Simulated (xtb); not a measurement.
C₄H₇: geometry relaxation (part 1 of 3)

- system: C₄H₇, multiplicity 2, SMILES C=C[CH]C
- method: GFN1-xTB (xtb 6.7.1)

The geometry comes from this level: GFN2-xTB.

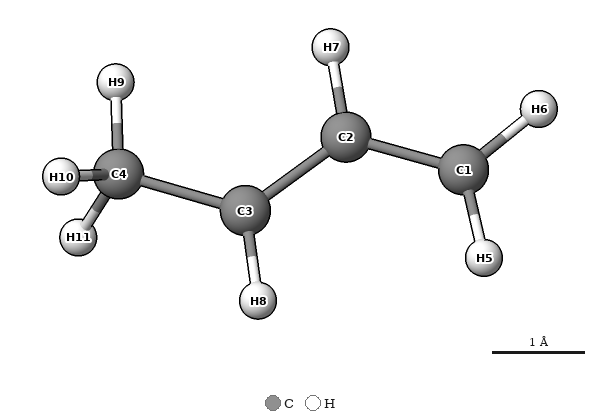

Fig. 1: The input geometry (ball-and-stick view, seen at a tilt; atoms are numbered from 1 in the order of the input). Bond lengths as drawn: C–C 1.37 to 1.48 Å and C–H 1.07 to 1.09 Å.

Input file (mol.xyz):
```
11

C      0.614920     1.876790    -0.595710
C     -0.162750     0.787730    -0.304750
C      0.316460    -0.406820     0.185610
C     -0.537040    -1.577510     0.498440
H      1.680500     1.852200    -0.449780
H      0.189850     2.786600    -0.977320
H     -1.231120     0.866900    -0.470230
H      1.377590    -0.514990     0.360240
H     -1.583300    -1.371310     0.284450
H     -0.441420    -1.851700     1.551690
H     -0.223680    -2.447900    -0.082630
```

Hardware: 1 thread of Intel Xeon (Sapphire Rapids), 288 GiB of memory available, shared host.

Command:
```bash
xtb mol.xyz -u 1 --gfn1 --ohess vtight > mol.out 2> xtb.err
```

Output:
```
* xtb version 6.7.1
   ID    Z sym.   atoms
    1    6 C      1-4
    2    1 H      5-11

           -------------------------------------------------
          |                Calculation Setup                |
           -------------------------------------------------

          program call               : xtb mol.xyz -u 1 --gfn1 --ohess vtight
          coordinate file            : mol.xyz
          omp threads                :                     1

########################################################################
[WARNING] Please study the warnings concerning your input carefully
-1- prog_main_parseArguments: The use of '--gfn1' is discouraged, please use '--gfn 1' next time
########################################################################

           -------------------------------------------------
          |                 G F N 1 - x T B                 |
           -------------------------------------------------

      * Hamiltonian:
        H0-scaling (s, p, d)           1.850000    2.250000    2.000000
        zeta-weighting                 0.000000
      * Dispersion:
        s8                             2.400000
        a1                             0.630000
        a2                             5.000000
        s9                             0.000000
      * Repulsion:
        kExp                           1.500000
        rExp                           1.000000
      * Coulomb:
        alpha                          2.000000
        third order                    atomic
        anisotropic                    false
      * Halogen bond correction:
        rad-scale                      1.300000
        damping                        0.440000

          ...................................................
          :                      SETUP                      :
          :.................................................:
          :  # basis functions                  30          :
          :  # atomic orbitals                  30          :
          :  # shells                           22          :
          :  # electrons                        23          :
          :  # halogen bonds                     0          :
          :  max. iterations                   250          :
          :  Hamiltonian                  GFN1-xTB          :
          :  restarted?                      false          :
          :  GBSA solvation                  false          :
          :  PC potential                    false          :
          :  electronic temp.          300.0000000     K    :
          :  accuracy                    1.0000000          :
          :  -> integral cutoff          0.2500000E+02      :
          :  -> integral neglect         0.1000000E-07      :
          :  -> SCF convergence          0.1000000E-05 Eh   :
          :  -> wf. convergence          0.2000000E-04 e    :
          :  Broyden damping             0.4000000          :
          :  net charge                          0          :
          :  unpaired electrons                  1          :
          ...................................................

 iter      E             dE          RMSdq      gap      omega  full diag
   1    -12.3362830 -0.123363E+02  0.841E+00    4.18       0.0  T
   2    -12.3532199 -0.169369E-01  0.507E+00    4.04       1.0  T
   3    -12.3509953  0.222463E-02  0.831E-01    4.07       1.0  T
   4    -12.3550676 -0.407234E-02  0.207E-01    4.06       1.0  T
   5    -12.3552970 -0.229343E-03  0.202E-02    4.05       1.5  T
   6    -12.3553006 -0.360552E-05  0.196E-03    4.05      15.4  T
   7    -12.3553006 -0.233569E-07  0.558E-04    4.05      54.0  T
   8    -12.3553006 -0.884489E-09  0.702E-05    4.05     429.4  T
   9    -12.3553006 -0.245972E-10  0.339E-05    4.05     889.9  T

   *** convergence criteria satisfied after 9 iterations ***

         #    Occupation            Energy/Eh            Energy/eV
      -------------------------------------------------------------
         1        2.0000           -0.6519965             -17.7417
       ...           ...                  ...                  ...
         6        2.0000           -0.5423348             -14.7577
         7        2.0000           -0.5327900             -14.4980
         8        2.0000           -0.5006772             -13.6241
         9        2.0000           -0.4885743             -13.2948
        10        2.0000           -0.4744028             -12.9092
        11        2.0000           -0.4595234             -12.5043
        12        1.0000           -0.3473751              -9.4526 (HOMO)
        13                         -0.1984331              -5.3996 (LUMO)
        14                         -0.1342592              -3.6534
        15                         -0.1075016              -2.9253
        16                         -0.0996681              -2.7121
        17                         -0.0742817              -2.0213
       ...                                ...                  ...
        30                          0.5549441              15.1008
      -------------------------------------------------------------
                  HL-Gap            0.1489420 Eh            4.0529 eV
             Fermi-level           -0.3381767 Eh           -9.2023 eV

 SCC (total)                   0 d,  0 h,  0 min,  0.007 sec
 SCC setup                      ...        0 min,  0.000 sec (  1.398%)
 Dispersion                     ...        0 min,  0.000 sec (  0.567%)
 classical contributions        ...        0 min,  0.000 sec (  0.254%)
 integral evaluation            ...        0 min,  0.002 sec ( 22.361%)
 iterations                     ...        0 min,  0.002 sec ( 26.204%)
 molecular gradient             ...        0 min,  0.003 sec ( 46.532%)
 printout                       ...        0 min,  0.000 sec (  1.455%)

         :::::::::::::::::::::::::::::::::::::::::::::::::::::
         ::                     SUMMARY                     ::
         :::::::::::::::::::::::::::::::::::::::::::::::::::::
         :: total energy             -12.148191554901 Eh    ::
         :: gradient norm              0.009802721244 Eh/a0 ::
         :: HOMO-LUMO gap              4.052919176835 eV    ::
         ::.................................................::
         :: SCC energy               -12.355300622124 Eh    ::
         :: -> electrostatic           0.000506086185 Eh    ::
         :: repulsion energy           0.210060054480 Eh    ::
         :: dispersion energy         -0.002950987257 Eh    ::
         :: halogen bond corr.         0.000000000000 Eh    ::
         :: add. restraining           0.000000000000 Eh    ::
         :: total charge              -0.000000000000 e     ::
         :::::::::::::::::::::::::::::::::::::::::::::::::::::

      -----------------------------------------------------------
     |                   =====================                   |
     |                        A N C O P T                        |
     |                   =====================                   |
     |               Approximate Normal Coordinate               |
     |                Rational Function Optimizer                |
      -----------------------------------------------------------
      -----------------------------------------------------------
     |                   =====================                   |
     |                        A N C O P T                        |
     |                   =====================                   |
     |               Approximate Normal Coordinate               |
     |                Rational Function Optimizer                |
      -----------------------------------------------------------

          ...................................................
          :                      SETUP                      :
          :.................................................:
          :   optimization level         verytight          :
          :   max. optcycles                   220          :
          :   ANC micro-cycles                  20          :
          :   degrees of freedom                27          :
          :.................................................:
          :   RF solver                   davidson          :
          :   write xtbopt.log                true          :
          :   linear?                        false          :
          :   energy convergence         0.1000000E-06 Eh   :
          :   grad. convergence          0.2000000E-03 Eh/α :
          :   maxmium RF displ.          1.0000000          :
          :   Hlow (freq-cutoff)         0.1000000E-01      :
          :   Hmax (freq-cutoff)         5.0000000          :
          :   S6 in model hess.         20.0000000          :
          ...................................................

generating ANC from exact Hessian ...
Using Lindh-Hessian (1995)
 Shifting diagonal of input Hessian by    4.9240899134062547E-003
 Lowest  eigenvalues of input Hessian
    0.000000    0.000000    0.000000    0.000000    0.000000    0.000000
    0.010000    0.013752    0.020332    0.021553    0.042995    0.043823
    0.051453    0.069624    0.091985    0.102622    0.106733    0.130818
 Highest eigenvalues
    1.092092    1.133930    1.268615    1.397214    1.654328    1.960407

........................................................................
.............................. CYCLE    1 ..............................
........................................................................

 iter      E             dE          RMSdq      gap      omega  full diag
   1    -12.3553006 -0.123553E+02  0.103E-05    4.05       0.0  T
   2    -12.3553006 -0.435207E-12  0.296E-06    4.05   10186.4  T
   3    -12.3553006 -0.515143E-13  0.151E-06    4.05   19940.4  T
     SCC iter.                  ...        0 min,  0.001 sec
     gradient                   ...        0 min,  0.003 sec
 * total energy  :   -12.1481916 Eh     change       -0.4648726E-11 Eh
   gradient norm :     0.0098027 Eh/α   predicted     0.0000000E+00 (-100.00%)
   displ. norm   :     0.0343209 α      lambda       -0.2823148E-03
   maximum displ.:     0.0252328 α      in ANC's #18, #5, #16, ...

........................................................................
.............................. CYCLE    2 ..............................
........................................................................

 iter      E             dE          RMSdq      gap      omega  full diag
   1    -12.3502832 -0.123503E+02  0.176E-02    4.01       0.0  T
   2    -12.3502834 -0.197101E-06  0.102E-02    4.01       3.0  T
   3    -12.3502833  0.337936E-07  0.359E-03    4.01       8.4  T
   4    -12.3502834 -0.660542E-07  0.383E-04    4.01      78.6  T
   5    -12.3502834 -0.605560E-09  0.129E-04    4.01     232.8  T
   6    -12.3502834 -0.404743E-10  0.284E-05    4.01    1062.3  T
     SCC iter.                  ...        0 min,  0.001 sec
     gradient                   ...        0 min,  0.003 sec
 * total energy  :   -12.1483608 Eh     change       -0.1692352E-03 Eh
   gradient norm :     0.0030415 Eh/α   predicted    -0.1413243E-03 ( -16.49%)
   displ. norm   :     0.0101086 α      lambda       -0.2037967E-04
   maximum displ.:     0.0057959 α      in ANC's #18, #16, #3, ...

........................................................................
.............................. CYCLE    3 ..............................
........................................................................

 iter      E             dE          RMSdq      gap      omega  full diag
   1    -12.3491955 -0.123492E+02  0.456E-03    4.01       0.0  T
   2    -12.3491955 -0.686668E-07  0.259E-03    4.01      11.7  T
   3    -12.3491955 -0.479616E-08  0.134E-03    4.01      22.4  T
   4    -12.3491955 -0.277631E-08  0.230E-04    4.01     131.3  T
   5    -12.3491955 -0.202748E-09  0.674E-05    4.01     447.4  T
   6    -12.3491955 -0.141931E-10  0.207E-05    4.01    1455.9  T
     SCC iter.                  ...        0 min,  0.001 sec
     gradient                   ...        0 min,  0.003 sec
 * total energy  :   -12.1483724 Eh     change       -0.1157547E-04 Eh
   gradient norm :     0.0010267 Eh/α   predicted    -0.1018865E-04 ( -11.98%)
   displ. norm   :     0.0049482 α      lambda       -0.1551594E-05
   maximum displ.:     0.0031569 α      in ANC's #3, #16, #8, ...
```

Cost: the xtb run behind this (11 atoms in its input) took 0.45 s of wall time on one thread of Intel Xeon Platinum 8488C (Sapphire Rapids). The machine was shared with other jobs, which can slow a run.
